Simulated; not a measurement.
# HfO2 (rhombohedral, fixed cell): relaxing the atoms

Aim: for HfO2 (rhombohedral, fixed cell), one run (relaxing the atoms).

Program: an electronic-structure code. Level of theory: DFT PBEsol, scalar-relativistic, plane waves, PAW. These are calculated values, not measurements.

## 1. The system as given

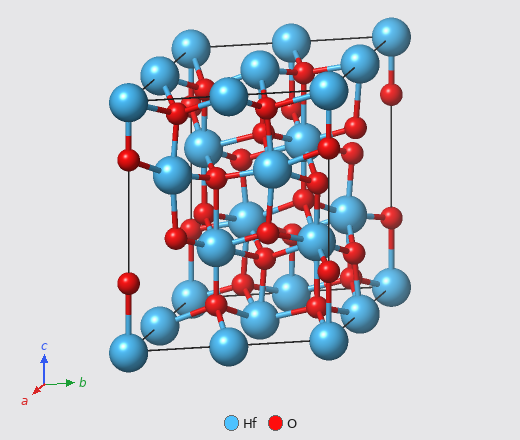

Start, viewed slightly off an axis; hafnium blue, oxygen red. The cell drawn here is the conventional one.

Coordinates:

```cif
data_structure
_symmetry_space_group_name_H-M 'R3m:H'
_symmetry_Int_Tables_number 160
_cell_length_a 7.0784
_cell_length_b 7.0784
_cell_length_c 8.9890
_cell_angle_alpha 90.000
_cell_angle_beta 90.000
_cell_angle_gamma 120.000
_cell_volume 390.05
loop_
_atom_site_label
_atom_site_type_symbol
_atom_site_symmetry_multiplicity
_atom_site_Wyckoff_symbol
_atom_site_fract_x
_atom_site_fract_y
_atom_site_fract_z
_atom_site_occupancy
Hf1 Hf 3 a 0.33333 0.66667 0.66244 1
Hf2 Hf 9 b 0.66667 0.83333 0.32912 1
O1 O 3 a 0.33333 0.66667 0.93942 1
O2 O 9 b 0.15310 0.30620 0.07233 1
O3 O 9 b 0.03594 0.51797 0.23680 1
O4 O 3 a 0.33333 0.66667 0.43280 1
```

## 2. Relaxing the atoms: HfO2 (rhombohedral, fixed cell), no spin

input.yaml

```yaml
crystal:
  lattice:
    - [5.0667485899, 0.0615403817, 0.0615403817]
    - [0.0615403817, 5.0667485899, 0.0615403817]
    - [0.0615403817, 0.0615403817, 5.0667485899]
  atoms:
    - { symbol: Hf, position: [-0.0042228, -0.0042228, -0.0042228] }
    - { symbol: Hf, position: [0.995783, 0.495779, 0.495784] }
    - { symbol: Hf, position: [0.495784, 0.995783, 0.495779] }
    - { symbol: Hf, position: [0.495779, 0.495784, 0.995783] }
    - { symbol: O, position: [0.27275, 0.27275, 0.27275] }
    - { symbol: O, position: [0.225431, 0.225432, 0.766138] }
    - { symbol: O, position: [0.225432, 0.766138, 0.225431] }
    - { symbol: O, position: [0.27274, 0.718828, 0.718827] }
    - { symbol: O, position: [0.766138, 0.225431, 0.225432] }
    - { symbol: O, position: [0.718827, 0.27274, 0.718828] }
    - { symbol: O, position: [0.718828, 0.718827, 0.27274] }
    - { symbol: O, position: [0.766134, 0.766134, 0.766134] }
scf:
  occupations: { method: fixed }
output:
  forces: true
  stress: true
  eigenvalues: true
  polarization: {}
  write_density: true
  write_potential: true
  elf: true
  volumetric_format: npy
hamiltonian:
  xc: pbesol
basis:
  ecutwfc: 560
kpoints:
  mp_grid: { grid: [4, 4, 4] }
relax:
  f_tol: 0.004
  max_steps: 80
```

Command:

```
dft run input.yaml --threads 4 --pin off --max-ram 8192MiB --backend cpu --events-out ev --progress --plain --runs-dir out
```

Log:

```text
Warning: the atoms were moved onto the symmetric positions of the space group found under crystal.symmetry.tolerance 1.0e-5 (fractional; no operation is sought that the atoms, as they stand in a round, miss by more than twice it, and no atom is moved by as much as it), and the run uses the moved positions. Before a round's move an operation carried an atom to 3.54e-5 Å from where it should land, the largest such distance. Atom 1 (counting from 0) moved farthest, by 1.77e-5 Å; the longest move in fractions of the cell, of whichever atom, is 0.35 of the tolerance, in 1 round. To run the atoms as typed, lower crystal.symmetry.tolerance until the operations that they miss are no longer found, or set crystal.symmetry.detect: false (a key that needs symmetry detection or time reversal refuses this as the deck is read). The positions used, in the order of the run's atom list: position: [-0.0042228, -0.0042228, -0.0042228]; position: [0.995783, 0.4957815, 0.4957815]; position: [0.4957815, 0.995783, 0.4957815]; position: [0.4957815, 0.4957815, 0.995783]; position: [0.27275, 0.27275, 0.27275]; position: [0.22543149999999998, 0.22543149999999998, 0.766138]; position: [0.22543149999999998, 0.766138, 0.22543149999999998]; position: [0.27274, 0.7188275000000001, 0.7188275000000001]; position: [0.766138, 0.22543149999999998, 0.22543149999999998]; position: [0.7188275000000001, 0.27274, 0.7188275000000001]; position: [0.7188275000000001, 0.7188275000000001, 0.27274]; position: [0.766134, 0.766134, 0.766134];
Warning: output.stress: scf.convergence.dr2_threshold = 1.6e-8 eV (the default of a walk held to its f_tol) is looser than the 1.2e-9 eV advised for a printed stress (1e-10 eV for each atom of the cell: 12). What an SCF threshold leaves in a stress goes as its square root, and in the free energy as the threshold itself, and one threshold admits the most on a small cell: of the crystals measured, under no hybrid functional and no lock of the moments, on runs that ended without the residual-converged pass, on stresses that held no estimate of that error, the worst erred by over 100 MPa in a component at 1e-7 eV an atom and by under 5 at 1e-10. Every solve of this run answers to scf.convergence.dr2_threshold, and the tensor of one is reported: a single SCF on the reported geometry and on this run's grids (its basis.xc_grid and basis.ecutrho_ratio typed), with scf.convergence.dr2_threshold at 1.2e-9 eV or tighter, prints it and tightens no other solve. Else set scf.convergence.dr2_threshold to 1.2e-9 eV or tighter. The threshold is an SCF's pass mark: one that does not reach it within its budget of iterations ends unconverged, or closes short of it on a stop that the run arms, and scf.convergence.dr2_threshold's page says what that costs each kind of run
Warning: RAYON_NUM_THREADS=4 ignored (pool sized by the plan → 4); use --threads N
Engine: dft, aarch64-unknown-linux-gnu
Pseudopotentials: kind: paw
Pseudopotential: Hf, paw, valence charge 26, recommended cutoff 420 eV (normal), Hf.paw
Pseudopotential: O, paw, valence charge 6, recommended cutoff 420 eV (normal), O.paw
Functional definition: PBEsol
  exchange = pbesol_x
  correlation = pbesol_c
Crystal: 12 atoms, lattice volume = 130.016 Å³
Basis set: ecut = 560 eV, 3893 PW (Γ), exchange–correlation on 80×80×80 points (8 copies of the dense FFT grid, shifted against one another)
Bands: 92, of which v1, the nominal top of the filled ones, is band 76 counted from 1 (75 counted from 0)
Symmetry: 6 space group operations
Space group: R3m (ITA 160), of the structure as read, at distance tolerance 5.1e-5 Å
k-points: 13 of 64 (time reversal used)
Non-local potential: Hf, projectors of the file, l = 0: 3, l = 1: 2, l = 2: 2, l = 3: 3
Non-local potential: O, projectors of the file, l = 0: 2, l = 1: 2, l = 2: 1
PAW form: soft (Blöchl's): semilocal exchange-correlation on the pseudo side does not see the compensation charge
PAW frozen core: Hf, regenerated for the run's functional, and the local potential with it (the file was generated under x = pbe(κ = 0.804, μ = 0.2195149727645171), c = pbe(β = 0.06672455060314922))
PAW frozen core: O, regenerated for the run's functional, and the local potential with it (the file was generated under x = pbe(κ = 0.804, μ = 0.2195149727645171), c = pbe(β = 0.06672455060314922))
PAW one-centre angular grid: Hf, 590 points (default); XC on 64 Gauss nodes
PAW one-centre angular grid: O, 110 points (default); XC on 64 Gauss nodes
Initial density: superposition of atomic densities (neutral atoms: chi_scale 0, normalization atom), corrected by the library's trained network
Initial wavefunctions: pseudopotential atomic-orbital guess
Functional: x = pbesol(κ = 0.804, μ = 0.12345679012345678), c = pbesol(β = 0.046)
SCF iter   1: F=—  HF=-66900.586291 eV  |F-HF|=—  |Δ(HF+E_count)|=         —  Δρ=1.83e-2  dr2=3.54e-1  ethr=1.77e-3  ⟨swp⟩=3.9  Hψ=3336  notcnv=0  defer=114
preconditioner: auto → Resta (q_TF=auto, 2.800 Å⁻¹)  ε∞=5.6  [insulator: Δε(μ)=4.103 eV  Ē_g=18.171 eV  n_scr=44 (ndim 8)  ℏωp=39.1 eV  f_vac=0.058  ε∞_Penn≈5.6]
SCF iter   2: F=—  HF=-66900.495236 eV  |F-HF|=—  |Δ(HF+E_count)|=   9.11e-2  Δρ=3.21e-3  dr2=4.84e-3  ethr=2.33e-4  ⟨swp⟩=2.0  Hψ=2135  notcnv=0  defer=179
SCF iter   3: F=—  HF=-66900.495468 eV  |F-HF|=—  |Δ(HF+E_count)|=   2.32e-4  Δρ=1.70e-3  dr2=1.70e-3  ethr=3.18e-6  ⟨swp⟩=2.9  Hψ=2004  notcnv=0  defer=182
SCF iter   4: F=—  HF=-66900.496103 eV  |F-HF|=—  |Δ(HF+E_count)|=   6.36e-4  Δρ=8.62e-4  dr2=5.10e-4  ethr=1.12e-6  ⟨swp⟩=2.0  Hψ=2008  notcnv=0  defer=179
SCF iter   5: F=—  HF=-66900.495648 eV  |F-HF|=—  |Δ(HF+E_count)|=   4.55e-4  Δρ=2.32e-4  dr2=4.71e-5  ethr=3.36e-7  ⟨swp⟩=2.0  Hψ=1778  notcnv=0  defer=103
SCF iter   6: F=—  HF=-66900.495710 eV  |F-HF|=—  |Δ(HF+E_count)|=   6.19e-5  Δρ=4.80e-5  dr2=2.50e-6  ethr=3.10e-8  ⟨swp⟩=2.0  Hψ=2081  notcnv=0  defer=103
SCF iter   7: F=—  HF=-66900.495710 eV  |F-HF|=—  |Δ(HF+E_count)|=   5.41e-7  Δρ=1.93e-5  dr2=4.07e-7  ethr=2.63e-10  ⟨swp⟩=14.8  Hψ=10652  notcnv=0
SCF iter   8: F=-66900.495709 eV  HF=-66900.495710 eV  |F-HF|=5.84e-8  |Δ(HF+E_count)|=   7.93e-9  Δρ=5.61e-6  dr2=4.80e-8  ethr=2.63e-10  ⟨swp⟩=8.2  Hψ=8755  notcnv=0
SCF 1 converged in 8 iterations: F = -66900.495709 eV  dr2 = 4.80e-8
  Residual-converged pass: ⟨swp⟩=1.1  Hψ=1249  notcnv=0  max |occ|·‖R‖ = 7.0e-9 eV (tolerance 1.0e-8 eV)  dr2=4.80e-8  dr2_onsite=6.56e-8  max |Δocc| = 0.0e0
relax step   1: F+E_penalty+E_count = -66900.49570945 eV  Δ(F+E_penalty+E_count) = +0.000e0 eV  max|allowed force component| = 4.933e-1 eV/Å  Δτ_max = 0.0000 Å  (8 SCF iters, dr2 threshold 4.00e-7 eV, accepted)
[... 10 lines left out ...]
relax step   2: F+E_penalty+E_count = -66900.52073353 eV  Δ(F+E_penalty+E_count) = -2.502e-2 eV  max|allowed force component| = 2.282e-1 eV/Å  Δτ_max = 0.0253 Å  (5 SCF iters, dr2 threshold 1.52e-5 eV, accepted)
[... 6 lines left out ...]
relax step   3: F+E_penalty+E_count = -66900.52638418 eV  Δ(F+E_penalty+E_count) = -5.651e-3 eV  max|allowed force component| = 1.258e-1 eV/Å  Δτ_max = 0.0077 Å  (4 SCF iters, dr2 threshold 3.25e-6 eV, accepted)
[... 7 lines left out ...]
relax step   4: F+E_penalty+E_count = -66900.53262666 eV  Δ(F+E_penalty+E_count) = -6.242e-3 eV  max|allowed force component| = 2.367e-2 eV/Å  Δτ_max = 0.0273 Å  (5 SCF iters, dr2 threshold 3.39e-6 eV, accepted)
[... 9 lines left out ...]
relax step   5: F+E_penalty+E_count = -66900.53328534 eV  Δ(F+E_penalty+E_count) = -6.587e-4 eV  max|allowed force component| = 1.682e-2 eV/Å  Δτ_max = 0.0120 Å  (7 SCF iters, accepted)
[... 9 lines left out ...]
relax step   6: F+E_penalty+E_count = -66900.53353470 eV  Δ(F+E_penalty+E_count) = -2.494e-4 eV  max|allowed force component| = 2.374e-3 eV/Å  Δτ_max = 0.0105 Å  (7 SCF iters, accepted)
NSCF: frozen V_eff on 16 k-points
SCF converged after 7 iterations
Free energy (F): -66900.533535 eV
Harris-Foulkes:  -66900.533535 eV  (|F-HF|=1.46e-10)
Internal energy: -66900.533535 eV  (E = F + TS)
E sigma→0 (E₀):  -66900.533535 eV
Fermi energy:    15.294015 eV
--- Per-component energies (eV) ---
  E_band       = 203.153913
  E_kinetic    = 3086.898898
  E_local      = -23035.386467  (includes V_loc(G=0)·N_el)
  E_nonlocal   = -4559.809807
  E_hartree    = 10562.411823
  E_xc         = -1774.626858
  E_vxc        = -1813.651658  (∫ρ·V_xc dr)
  E_paw        = -28447.138001  (= ΣΔE_a)
  E_vpaw       = 5400.273877  (= ΣTr[D̂ρ^β])
  E_aug_tail   = 0.004927  (compensation charges beyond the density's cutoff)
  E_ewald      = -22738.174718
  E_core_change = 5.286670  (= ΣΔE_core)
  E_smearing   = -0.000000  (= −TS)
  E_closure    = -0.000000  (closes the sum)
  Σ components = -66900.533535   (vs F -66900.533535, Δ=0.00e0)
--- Forces (eV/Å), atoms counted from 1 ---
  atom   1  Hf    -0.00236919    -0.00236919    -0.00236919
  atom   2  Hf    -0.00094788     0.00026115     0.00026115
  atom   3  Hf     0.00026115    -0.00094788     0.00026115
  atom   4  Hf     0.00026115     0.00026115    -0.00094788
  atom   5  O      0.00223511     0.00223511     0.00223511
  atom   6  O      0.00114300     0.00114300    -0.00164465
  atom   7  O      0.00114300    -0.00164465     0.00114300
  atom   8  O      0.00005411    -0.00031768    -0.00031768
  atom   9  O     -0.00164465     0.00114300     0.00114300
  atom  10  O     -0.00031768     0.00005411    -0.00031768
  atom  11  O     -0.00031768    -0.00031768     0.00005411
  atom  12  O      0.00055373     0.00055373     0.00055373
  max |Σ_I F_I| component: 5.42e-5 eV/Å
--- Stress (GPa, compression-positive) ---
        0.482280      -1.115683      -1.115683
       -1.115683       0.482280      -1.115683
       -1.115683      -1.115683       0.482280
  P = ⅓ Tr σ = 0.4823 GPa (4.823 kbar)
--- Band table (eV; the first three rows and the last of 13) ---
  k-point 0: bands = ["-45.0118", "-44.9965", "-44.9965", "-44.6014", "-14.0752", "-14.0172", "-14.0172", "-13.7443", "-13.7443", "-13.7186", "-13.6259", "-13.6165", "-13.6165", "-13.4447", "-13.4087", "-13.4087", "-2.8609", "-1.1436", "-1.0490", "-1.0490", "-0.6926", "-0.6398", "-0.6398", "-0.1551", "5.0790", "5.0790", "5.0811", "5.0890", "5.0890", "5.0907", "5.0978", "5.0978", "5.1055", "5.1055", "5.1060", "5.1179", "5.1217", "5.1217", "5.1380", "5.1380", "5.1437", "5.1542", "5.1542", "5.1558", "5.2333", "5.5420", "5.5420", "5.5431", "5.5453", "5.5480", "5.5480", "5.6174", "9.3168", "9.3168", "9.5795", "10.4113", "10.4951", "10.4951", "12.3117", "12.3349", "12.3349", "12.4609", "12.4609", "12.4953", "14.0579", "14.0579", "14.1706", "14.2496", "14.2496", "14.3354", "15.0422", "15.1018", "15.1018", "15.2122", "15.2122", "15.2875", "19.5989", "19.5989", "20.4879", "20.4879", "20.7377", "21.3424", "21.4456", "21.4456", "21.8397", "22.4608", "22.4608", "22.6782", "23.5928", "23.9777", "23.9777", "23.9964"]
[... 3 lines left out ...]
--- Relaxed structure (6 steps of the walk, 6 accepted, 0 SCFs on fresh bases) ---
  F+E_penalty+E_count = -66900.53353470 eV   max|allowed force component| = 2.374e-3 eV/Å
  atoms:
    - { symbol: Hf, position: [-0.011948150880503647, -0.011948150880503642, -0.011948150880503642] }
    - { symbol: Hf, position: [0.9984304277530852, 0.49625267414448015, 0.49625267414448015] }
    - { symbol: Hf, position: [0.49625267414448015, 0.9984304277530852, 0.49625267414448015] }
    - { symbol: Hf, position: [0.49625267414448015, 0.49625267414448015, 0.9984304277530855] }
    - { symbol: O, position: [0.27713410241061526, 0.27713410241061526, 0.2771341024106152] }
    - { symbol: O, position: [0.22639786542144905, 0.22639786542144905, 0.7717371160779769] }
    - { symbol: O, position: [0.22639786542144905, 0.7717371160779769, 0.22639786542144907] }
    - { symbol: O, position: [0.2685697044304147, 0.7183788533705061, 0.7183788533705061] }
    - { symbol: O, position: [0.7717371160779769, 0.22639786542144905, 0.22639786542144907] }
    - { symbol: O, position: [0.7183788533705061, 0.2685697044304147, 0.7183788533705061] }
    - { symbol: O, position: [0.7183788533705061, 0.7183788533705061, 0.2685697044304147] }
    - { symbol: O, position: [0.7634212143355409, 0.7634212143355409, 0.7634212143355409] }
--- Formal polarisation (Berry phase): one branch of a lattice of values; only differences between neighbouring runs are physical ---
  axis  mesh            electronic          ionic      p = total  spread (rad)  least overlap  resolved gap  δp at fixed H ≤   (phases in cycles; p mod 2; gap in eV; gap and δp judge the states as solved, not the mesh's step, its correction or the SCF's stop)
  b1    4×4×4           0.70394473    75.27617170    75.98011643      0.004179         0.9156        4.3114           1.3e-5
  b2    4×4×4           0.70394473    75.27617170    75.98011643      0.004179         0.9156        4.3114           1.3e-5
  b3    4×4×4           0.70394473    75.27617170    75.98011643      0.004179         0.9156        4.3114           1.3e-5
  quantum along a1:   0.07795178 e/Å² =   124.892520 µC/cm²
  quantum along a2:   0.07795178 e/Å² =   124.892520 µC/cm²
  quantum along a3:   0.07795178 e/Å² =   124.892520 µC/cm²
  P = (  3.03288301,   3.03288301,   3.03288301) e/Å² = ( 4859.214296,  4859.214296,  4859.214296) µC/cm²  (mod the quanta)
```

Wall time 1.8 min (4 threads of Arm Neoverse N1, shared host); peak memory 0.91 GiB.

The steps of the relaxation:

| step | energy from step 1 (eV/cell) | largest force component (eV/Å) |
| --- | --- | --- |
| 1 | 0.0000 | 0.4933 |
| 2 | -0.0250 | 0.2282 |
| 3 | -0.0307 | 0.1258 |
| 4 | -0.0369 | 0.0237 |
| 5 | -0.0376 | 0.0168 |
| 6 | -0.0378 | 0.0024 |

Step 1 is the start.

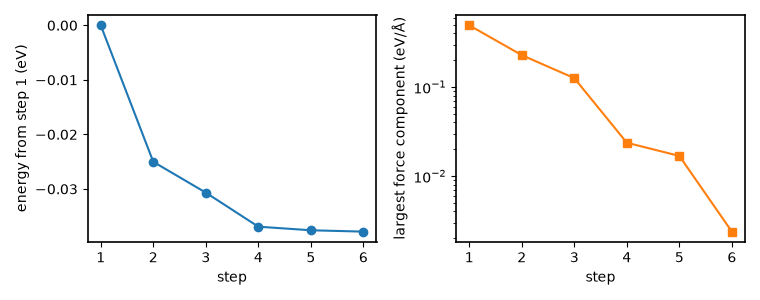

Energy and largest force along the relaxation.

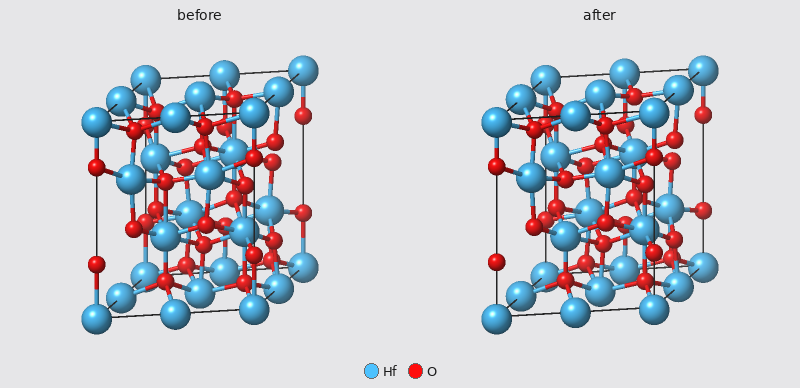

Before and after, at one scale. The change is too small to see at this scale.

The maps below are laid out on this run's own conventional cell (a, b, c = 7.078, 7.078, 8.989 Å).

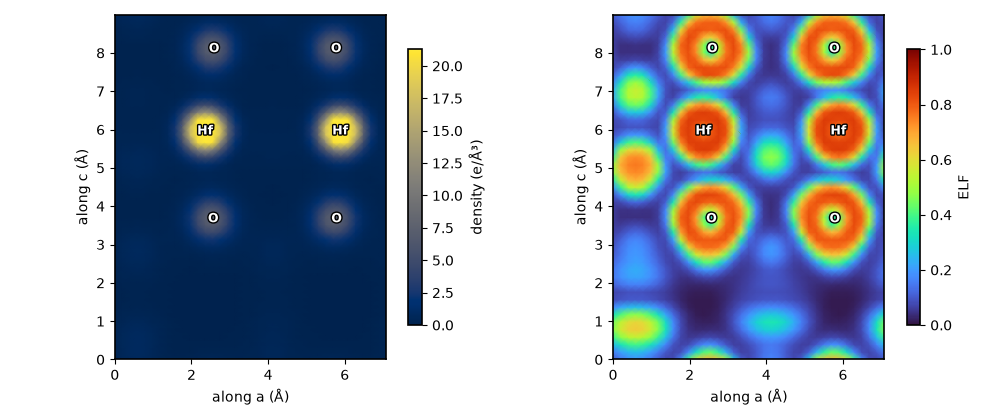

Density (left) and ELF (right) in a lattice plane of the grid's cell (edges 7.08 and 8.99 Å, at 0.167 of the third edge), which holds Hf and O. Only atoms in the plane are labelled; the density scale stops at 21.27 e/Å³. Both are smooth fields of the valence electrons: close to the nuclei they are not physical.

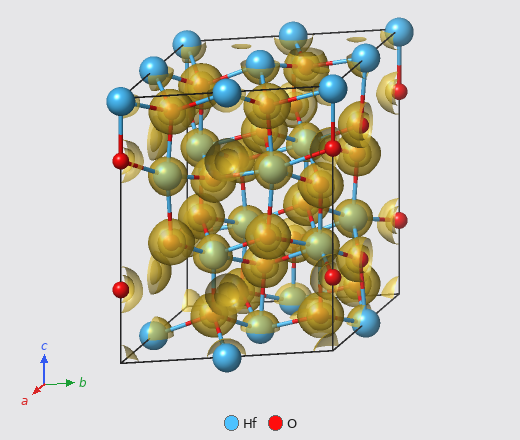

Surface of ELF = 0.78, drawn in one cell.

The highest ELF values outside the cores: 0.84 in the shell around O, 0.6 Å from O.

## 3. The runs side by side

```
step  volume (Å³/atom)  pressure (GPa)  energy (eV)  gap on the mesh (eV)     time
   2             10.83             0.5   -66900.534                  4.30  1.8 min
```

Spin-orbit coupling is left out, which matters for the bands of Hf.
